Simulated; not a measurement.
# 55SiO₂–25B₂O₃–10CaO–10K₂O (mol %) glass: a cell of the computed structure

A 55SiO₂–25B₂O₃–10CaO–10K₂O (mol %) glass at 2.50 g/cm³. The cell comes from a melt at 3000 K, run with Guillot and Sator's pair potential (2007) with the boron terms of Wang and co-workers (2018) and cooled to 300 K at 20 K/ps, and the energy was minimised. The frame is the periodic cell; solids at its faces reach over the edge.

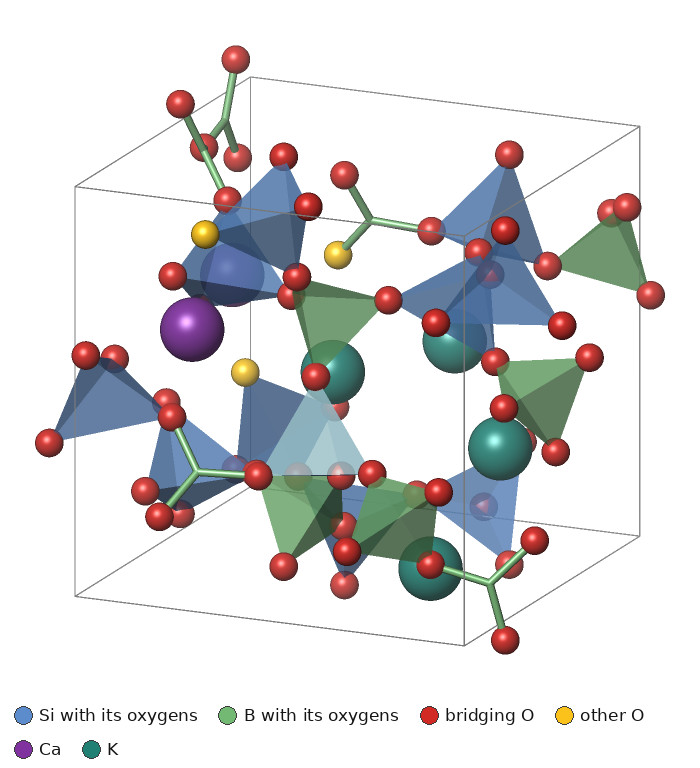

Each solid has a Si or B atom inside and that atom's oxygens at its corners; atoms with fewer than four oxygens are drawn with sticks. 38 of the 41 oxygens (red) bridge: they belong to two or more such atoms. The other 3 (yellow) don't. Neighbouring groups share one corner each, never an edge.

Measured cost: 8.8 s on 4 threads of Arm Neoverse V1, shared host (SCF, RPBE, K4Ca2Si11B10O41, 68 atoms, k-mesh 1×1×1, cutoff 420 eV).
